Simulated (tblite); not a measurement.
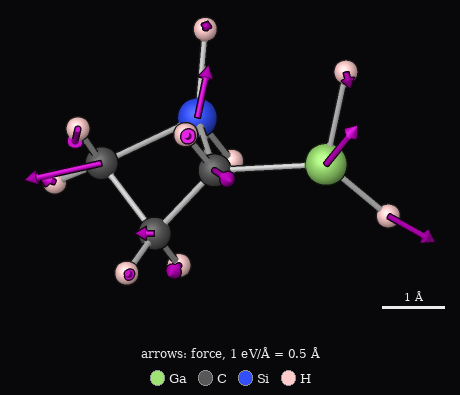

Starting geometry of C3H9GaSi with the computed forces as purple arrows. The picture is a ball-and-stick view, seen at a tilt.

Method: GFN2-xTB geometry optimisation, gas phase (tblite). 

### What follows when this structure is relaxed?

It isn't relaxed: the largest force vector, on a C atom, is 2.69 eV/Å. The final displacements have little in common with the starting forces (cosine between the two patterns 0.14). An H atom moves most after the best rigid fit: 1.39 Å. By element the largest moves are H 1.39 Å, Si 0.55 Å, C 0.53 Å, Ga 0.26 Å. Among the contacts that change: C–Ga 1.856 → 2.022 Å, Ga–H 1.447 → 1.591 Å, C–Si 1.852 → 1.910 Å, C–C 1.496 → 1.548 Å. Among the angles between lasting bonds that change: Ga–C–C 137.4° → 109.2°, C–Ga–H 107.9° → 128.9°, C–C–C 87.5° → 100.3°. Among other motions, torsion angles change about C–C by about 35°, C–C by about 35°, C–Si by about 30°. The energy falls by 152.6 kJ/mol in 94 geometry steps. The run took 0.49 s on 1 thread of Arm Neoverse V2, on a shared host.
